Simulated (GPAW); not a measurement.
Run report: CH$_{5}$AlN, property calculation

System: CH$_{5}$AlN, multiplicity 2, SMILES [CH3][Al][NH2].
Method: PBE/plane waves, UKS, scalar-relativistic datasets (GPAW 26.7.0).

The geometry comes from this level: PBE0-D4/def2-TZVP.

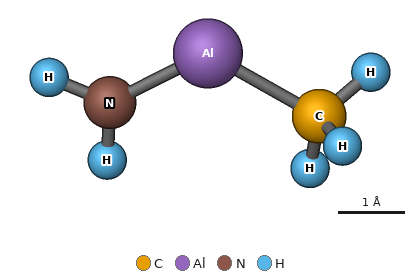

*The structure as given in the input (ball-and-stick view, seen at a tilt). Sticks mark near contacts.*

Bond lengths as drawn: Al–C 1.97 Å, Al–N 1.78 Å, C–H 1.09 Å and H–N 1.01 Å.

The input (calc.py)
```python
import numpy as np
from ase import Atoms
from ase.units import Debye
from gpaw import GPAW, PW

# Structure
atoms = Atoms('CAlNHHHHH',
    positions=[[ -0.838500,   1.003300,  -0.504200],
               [  0.721600,   0.482700,   0.579600],
               [  1.126400,  -1.246200,   0.664500],
               [ -1.441400,   0.124400,  -0.753500],
               [ -0.514500,   1.471900,  -1.438600],
               [ -1.474000,   1.723500,   0.016800],
               [  1.903200,  -1.635200,   1.173800],
               [  0.609200,  -1.981600,   0.205600]])
atoms.center(vacuum=4.5)
atoms.set_initial_magnetic_moments([0.333333, 0.333333, 0.333333, 0.0, 0.0, 0.0, 0.0, 0.0])

# Ground state
calc = GPAW(mode=PW(450),
            occupations={'name': 'fermi-dirac', 'width': 0.02, 'fixmagmom': True},
            maxiter=100,
            xc='PBE',
            symmetry='off',
            txt='-')
atoms.calc = calc

energy = atoms.get_potential_energy()
print(f'Energy                  {energy:.5f} eV')
forces = atoms.get_forces()
print('Forces (eV/Ang)')
for symbol, f in zip(atoms.symbols, forces):
    print(f'{symbol:2} {f[0]:9.4f} {f[1]:9.4f} {f[2]:9.4f}')
dipole = atoms.get_dipole_moment() / Debye
print(f'Dipole                  {np.linalg.norm(dipole):.3f} D')
```

Run on 1 thread of Arm Neoverse V2, 24 GiB of memory available, shared host.

Launched with:
```bash
python calc.py
```

Output
```
__  _  _
 | _ |_)|_||  |
 |__||  | ||/\| - 26.7.0

units:  Angstrom and eV
cores:  1
OpenMP: False

Versions:
  Python: 3.12.14
  ASE:    3.29.0
  Numpy:  2.5.5
  Scipy:  1.18.1
  Libxc:  7.0.0

        _gpaw.cpython-312-aarch64-linux-gnu.so

Input parameters:
  mode=PW(ecut=450.00000000000006),
  maxiter=100,
  occupations=Occupations(name='fermi-dirac', width=0.02, fixmagmom=True),
  symmetry=Symmetry(point_group=False, time_reversal=False),
  xc=XC(name='PBE')

Diagonalizing LCAO Hamiltonian
Converting LCAO to pw mode
         .-----------------------------.
        /|                             |
       / |                             |
      /  |                             |
     /   |                             |
    /    |                             |
   /     |                             |
  /      |                             |
 *       |                             |
 |       |                             |
 |       |       H    AH               |
 |       |        C   N                |
 |       |      H  HH                  |
 |       |                             |
 |       .-----------------------------.
 |      /                             /
 |     /                             /
 |    /                             /
 |   /                             /
 |  /                             /
 | /                             /
 |/                             /
 *-----------------------------*

Atoms  # Å, Bohr magnetons
|   | symbol |        x |        y |        z |    initial magnetic moments |
|---|--------|----------|----------|----------|-----------------------------|
| 0 |      C | 5.135500 | 7.484900 | 5.434400 | ( 0.0000,  0.0000,  0.3333) |
| 1 |     Al | 6.695600 | 6.964300 | 6.518200 | ( 0.0000,  0.0000,  0.3333) |
| 2 |      N | 7.100400 | 5.235400 | 6.603100 | ( 0.0000,  0.0000,  0.3333) |
| 3 |      H | 4.532600 | 6.606000 | 5.185100 | ( 0.0000,  0.0000,  0.0000) |
| 4 |      H | 5.459500 | 7.953500 | 4.500000 | ( 0.0000,  0.0000,  0.0000) |
| 5 |      H | 4.500000 | 8.205100 | 5.955400 | ( 0.0000,  0.0000,  0.0000) |
| 6 |      H | 7.877200 | 4.846400 | 7.112400 | ( 0.0000,  0.0000,  0.0000) |
| 7 |      H | 6.583200 | 4.500000 | 6.144200 | ( 0.0000,  0.0000,  0.0000) |

Unit cell  # Å
| periodic |         x |         y |         z |   lengths |    angles |
|----------|-----------|-----------|-----------|-----------|-----------|
|       no | 12.377200 |  0.000000 |  0.000000 | 12.377200 | 90.000000 |
|       no |  0.000000 | 12.705100 |  0.000000 | 12.705100 | 90.000000 |
|       no |  0.000000 |  0.000000 | 11.612400 | 11.612400 | 90.000000 |

Number of symmetries: 1
Symmetry operations  # r_c * U_cc + t_c -> r_c
|   | kind |            matrix            |
|---|------|------------------------------|
| 0 |  E   |  1, 0, 0,  0, 1, 0,  0, 0, 1 |

BZ-sampling:
  Number of BZ points: 1
  Number of IBZ points: 1

  Monkhorst-Pack size: [1, 1, 1]
  Monkhorst-Pack shift: [0, 0, 0]

K-points  # in reciprocal-cell coordinates
|   |                                coordinates |     weight |
|---|--------------------------------------------|------------|
| 0 | (  0.00000000,   0.00000000,   0.00000000) | 1.00000000 |

Plane wave coefficients: 19789
Cutoff: 450.00000000000006 eV

Spin-components: 2 (collinear spins)
Bands:           15
Projectors:      30
Spin-degeneracy: 1
Datatype:        float64

  Storage: CPU
  Wave functions: 9_498_720 bytes (9_498_720 per core)
  Projectors: 11_081_840 bytes (11_081_840 per core)

Parallelization:
  kpt:    1
  domain: 1
  band:   1

Density:
  Valence electrons: 17.0
  Components: 2
  Grid points: [63 63 60]
  Charge: 0.0  # |e|

Potential:
  Grid points: [63 63 60]

species:
  C:
    name:    Carbon
    Z:       6.0
    valence: 4
    core:    2
    charge:  0.0  # [|e|]
    file:    C.PBE.gz
    compensation charges:
      type: gauss
      rc: 0.20  # [Å]
      lmax: 2
    cutoffs:
      filter: 1.14  # [Å]
      core: 1.14  # [Å]
    projectors
    | kind |    occ | energy [eV] | rcut [Å] |
    |------|--------|-------------|----------|
    |   2s |  2.000 |     -13.751 |    0.635 |
    |   2p |  2.000 |      -5.284 |    0.635 |
    |    s |        |      13.461 |    0.635 |
    |    p |        |      21.927 |    0.635 |
    |    d |        |       0.000 |    0.635 |

    Using partial waves for C as LCAO basis

  Al:
    name:    Aluminium
    Z:       13.0
    valence: 3
    core:    10
    charge:  0.0  # [|e|]
    file:    Al.PBE.gz
    compensation charges:
      type: gauss
      rc: 0.34  # [Å]
      lmax: 2
    cutoffs:
      filter: 1.91  # [Å]
      core: 2.36  # [Å]
    projectors
    | kind |    occ | energy [eV] | rcut [Å] |
    |------|--------|-------------|----------|
    |   3s |  2.000 |      -7.753 |    1.085 |
    |   3p |  1.000 |      -2.712 |    1.085 |
    |    s |        |      19.459 |    1.085 |
    |    p |        |      24.499 |    1.085 |
    |    d |        |       0.000 |    1.085 |

    Using partial waves for Al as LCAO basis

  N:
    name:    Nitrogen
    Z:       7.0
    valence: 5
    core:    2
    charge:  0.0  # [|e|]
    file:    N.PBE.gz
    compensation charges:
      type: gauss
      rc: 0.18  # [Å]
      lmax: 2
    cutoffs:
      filter: 1.11  # [Å]
      core: 0.96  # [Å]
    projectors
    | kind |    occ | energy [eV] | rcut [Å] |
    |------|--------|-------------|----------|
    |   2s |  2.000 |     -18.583 |    0.603 |
    |   2p |  3.000 |      -7.089 |    0.529 |
    |    s |        |       8.629 |    0.603 |
    |    p |        |      20.123 |    0.529 |
    |    d |        |       0.000 |    0.577 |

    Using partial waves for N as LCAO basis

  H:
    name:    Hydrogen
    Z:       1.0
    valence: 1
    core:    0
    charge:  0.0  # [|e|]
    file:    H.PBE.gz
    compensation charges:
      type: gauss
      rc: 0.15  # [Å]
      lmax: 2
    cutoffs:
      filter: 0.85  # [Å]
      core: 0.53  # [Å]
    projectors
    | kind |    occ | energy [eV] | rcut [Å] |
    |------|--------|-------------|----------|
    |   1s |  1.000 |      -6.494 |    0.476 |
    |    s |        |      20.717 |    0.476 |
    |    p |        |       0.000 |    0.476 |

    Using partial waves for H as LCAO basis

Reference energy: -9175.223696  # eV

eigensolver:
  PPCG
  Converge bands: occupied
  niter=2

density mixing:
  MSR1-Mixer
  Pratt-step length: 0.05
  Maximum mixing coefficient: 0.75
  Old densities: 10
  SVD Regularization: 0.005
  Good broyden scale: 1.0
  Trust region scale: 1.0
  Backstep threshold: 4.0
  History deletion threshold: 6.0
  Fourier metric: weight=20.0, sigma=0.015

occupation numbers:
  Fixed magnetic moment: 1.000
  Fermi-Dirac:
    width: 0.0200  # eV

poisson solver:
  ecut: 3600.0000000000005  # eV

xc functional:
  name: PBE with 2 nearest neighbor stencil

Initialization done in: 1.734 s

convergence criteria:
- Maximum [total energy] change in last 3 cyles: 0.0005 eV / valence electron
- Maximum integral of absolute [dens]ity change: 0.0001 electrons / valence electron
- Maximum integral of absolute [eigenst]ate change: 4e-08 eV^2 / valence electron
maximum number of iterations: 100

SCF iterations
|iter     |     time |      energy | eigst |  dens |  magmom |
|---------|----------|-------------|-------|-------|---------|
|iter:   1| 00:00:03 |  -42.952995 | +0.52 |       |  +0.9849|
|iter:   2| 00:00:05 |  -41.609369 | -1.16 | -0.41 |  +0.9857|
|iter:   3| 00:00:07 |  -37.284036 | -0.13 | -0.45 |  +0.9944|
|iter:   4| 00:00:09 |  -37.143415 | -1.12 | -0.98 |  +0.9969|
|iter:   5| 00:00:12 |  -37.140640 | -1.93 | -1.26 |  +0.9992|
|iter:   6| 00:00:14 |  -37.137449c| -2.86 | -1.75 |  +0.9997|
|iter:   7| 00:00:16 |  -37.138203c| -3.93 | -2.16 |  +0.9999|
|iter:   8| 00:00:18 |  -37.138267c| -4.71 | -2.56 |  +1.0000|
|iter:   9| 00:00:20 |  -37.138275c| -5.73 | -3.12 |  +1.0000|
|iter:  10| 00:00:23 |  -37.138275c| -6.41 | -3.58 |  +1.0000|
|iter:  11| 00:00:25 |  -37.138275c| -7.16 | -3.99 |  +1.0000|
|iter:  12| 00:00:27 |  -37.138275c| -7.66c| -4.47c|  +1.0000|

Converged in 12 steps
SCF loop duration: 24.513 s (2.043 s/step)
Energy contributions relative to reference atoms: (reference = -9175.223696)

Energy contributions:
  Kinetic:          34.548466
  Coulomb:         -35.942107
  Zero:             -0.066559
  External:          0.000000
  Xc:              -35.678075
  Entropy:          -0.000000
  Spinorbit:         0.000000
  ----------------------------
  Free energy:     -37.138276
  Extrapolated:    -37.138275

dipole moment: (-0.031765, -0.149100, -0.041468)  # |e|*Ang

Total magnetic moment: (0.000000, 0.000000, 0.999999)

Local magnetic moments
|        x |        y |         z |
|----------|----------|-----------|
| 0.000000 | 0.000000 |  0.048556 |  # C    0
| 0.000000 | 0.000000 |  0.198542 |  # Al   1
| 0.000000 | 0.000000 |  0.012063 |  # N    2
| 0.000000 | 0.000000 |  0.003987 |  # H    3
| 0.000000 | 0.000000 | -0.000730 |  # H    4
| 0.000000 | 0.000000 | -0.000994 |  # H    5
| 0.000000 | 0.000000 | -0.000210 |  # H    6
| 0.000000 | 0.000000 |  0.006008 |  # H    7

Fermi levels: -3.733, -2.763
Eigenvalues  # (at kpt = [0.000, 0.000, 0.000])
| band index |      eig [eV] | occ [0-1] |      eig [eV] | occ [0-1] |
|------------|---------------|-----------|---------------|-----------|
|          0 |       -20.345 |     1.000 |       -20.316 |     1.000 |
|          1 |       -16.448 |     1.000 |       -16.342 |     1.000 |
|          2 |       -11.387 |     1.000 |       -11.345 |     1.000 |
|          3 |       -10.106 |     1.000 |        -9.922 |     1.000 |
|          4 |        -9.318 |     1.000 |        -9.254 |     1.000 |
|          5 |        -9.280 |     1.000 |        -9.225 |     1.000 |
|          6 |        -7.248 |     1.000 |        -6.965 |     1.000 |
|          7 |        -5.825 |     1.000 |        -5.798 |     1.000 |
|          8 |        -4.023 |     1.000 |        -2.472 |     0.000 |
|          9 |        -1.191 |     0.000 |        -0.466 |     0.000 |
|         10 |        -0.547 |     0.000 |        -0.353 |     0.000 |
|         11 |        -0.104 |     0.000 |         0.134 |     0.000 |
|         12 |         0.247 |     0.000 |         0.496 |     0.000 |
|         13 |         0.501 |     0.000 |         0.710 |     0.000 |
|         14 |         0.652 |     0.000 |         0.796 |     0.000 |

Gap: 1.551 eV
Transition (v -> c):
  (s=0, k=0, n=8, [0.00, 0.00, 0.00]) -> (s=1, k=0, n=8, [0.00, 0.00, 0.00])
No difference between direct/indirect transitions
vacuum-level: 0.242  # V
Energy                  -37.13828 eV

Forces  # eV/Ang
|        x |        y |        z |
|----------|----------|----------|
|  0.04878 |  0.00043 |  0.03255 |  # C    0
|  0.02646 |  0.42786 |  0.07340 |  # Al   1
| -0.12136 |  0.39925 | -0.02573 |  # N    2
| -0.13217 | -0.21065 | -0.05041 |  # H    3
|  0.07421 |  0.10535 | -0.20446 |  # H    4
| -0.14086 |  0.16026 |  0.11904 |  # H    5
|  0.53206 | -0.30820 |  0.34405 |  # H    6
| -0.34378 | -0.54741 | -0.31199 |  # H    7

Force computation time: 0.836  # s
Forces (eV/Ang)
C     0.0488    0.0004    0.0325
Al    0.0265    0.4279    0.0734
N    -0.1214    0.3992   -0.0257
H    -0.1322   -0.2107   -0.0504
H     0.0742    0.1053   -0.2045
H    -0.1409    0.1603    0.1190
H     0.5321   -0.3082    0.3441
H    -0.3438   -0.5474   -0.3120
Dipole                  0.759 D
```

Key numbers

- outcome: converged
- energy relative to the program's reference atoms: −37.1383 eV
- largest force: 0.718 eV/Å
- dipole moment: 0.76 D
- wall time: 28 s
- peak memory: 0.78 GiB
